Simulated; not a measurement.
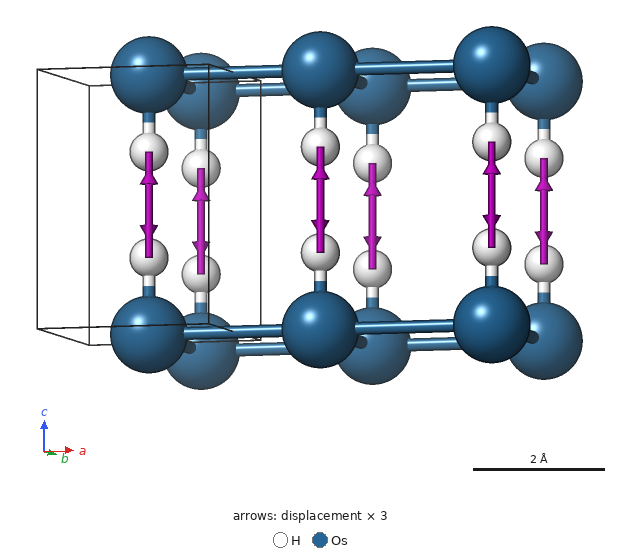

This is a relaxation of solid H2Os (a generated structure, set up in P4/mmm) (coarse preliminary run). The starting structure is drawn; purple arrows show the displacements (the part carried along by the change of the cell is left out), magnified 3 times.

A ball-and-stick model of the cell of the calculation, repeated 3 × 2 × 1 with one cell outlined, seen from a free direction.

The calculation used an electronic-structure code, DFT PBE, scalar-relativistic, plane waves, PAW. Set-up: plane-wave cutoff 420 eV; k-point mesh 6 × 6 × 4; occupations gaussian; smearing width 0.1 eV; no spin polarisation; cell and atoms relaxed; force threshold 0.04 eV/Å; at most 70 steps.

> Which element moves most?

Hydrogen: up to 0.46 Å, against 0.00 Å for osmium.

> Describe the change and its energy.

The energy falls by 3231 meV per atom in 8 accepted moves (10 points after the start). The largest force component goes from 23 to 0.0024 eV/Å. Pressure: 75.83 GPa at the start and 0.03 GPa at the end. The SCF was repeated twice at an unchanged geometry on a basis and grid sized afresh for the cell, which shifted the energy by 3.1 meV per atom at most. The largest moves relative to the cell, 0.46 Å, are those of H atoms. Os stays in place. Cell: a = b 2.739 → 2.486 Å (−9.3 %), c 3.985 → 4.626 Å (+16.1 %). Volume −4.4 %. Near-neighbour distances that change, for instance: H–H 1.628 → 0.972 Å, H–Os 1.179 → 1.827 Å, Os–Os 2.739 → 2.486 Å. The space group stays P4/mmm (No. 123). Cost: 8.3 s on 1 thread of Arm Neoverse V2 (shared host), peak memory 0.28 GiB.

Limits of the set-up: the k-point mesh may be coarse for a cell with partly filled bands.
